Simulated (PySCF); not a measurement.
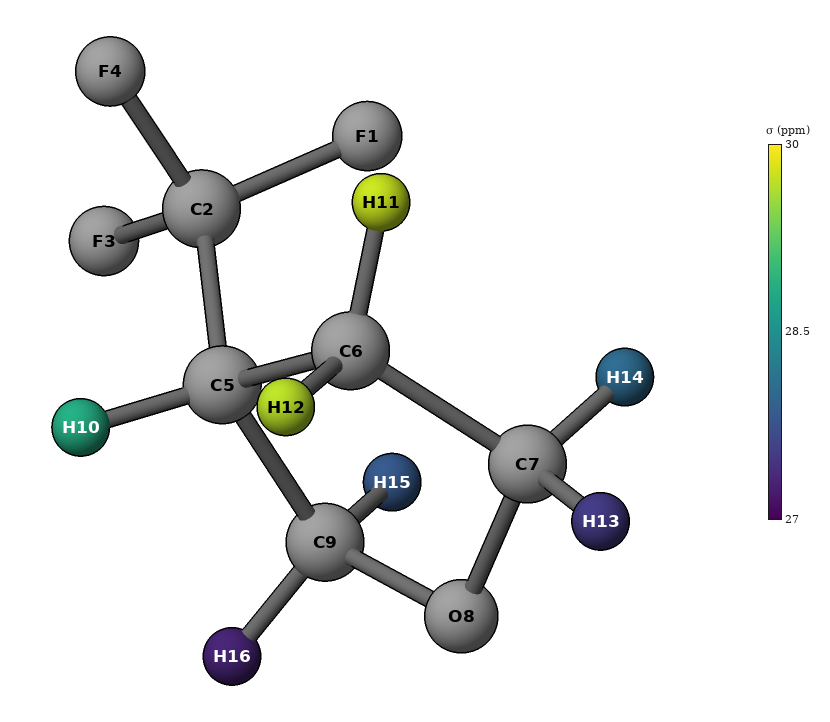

Atoms are coloured by their isotropic NMR shieldings (H only, the others grey). Geometry: an end point of a reaction path computed with GFN2-xTB. Method: GIAO PBE0/pcSseg-1 NMR shielding, non-relativistic, gas phase (PySCF 2.14.0).

List the isotropic NMR shieldings of the H atoms.

```
atom  σ (ppm)
 H10    28.85
 H11    29.74
 H12    29.67
 H13    27.52
 H14    28.04
 H15    27.84
 H16    27.31
```

Time and hardware: the PBE0/pcSseg-1 NMR shielding run behind this (16 atoms in its input) took 66 s of wall time on one thread of Intel Xeon at 2.5 GHz, with a peak memory of 0.87 GiB. The host was shared with other jobs.
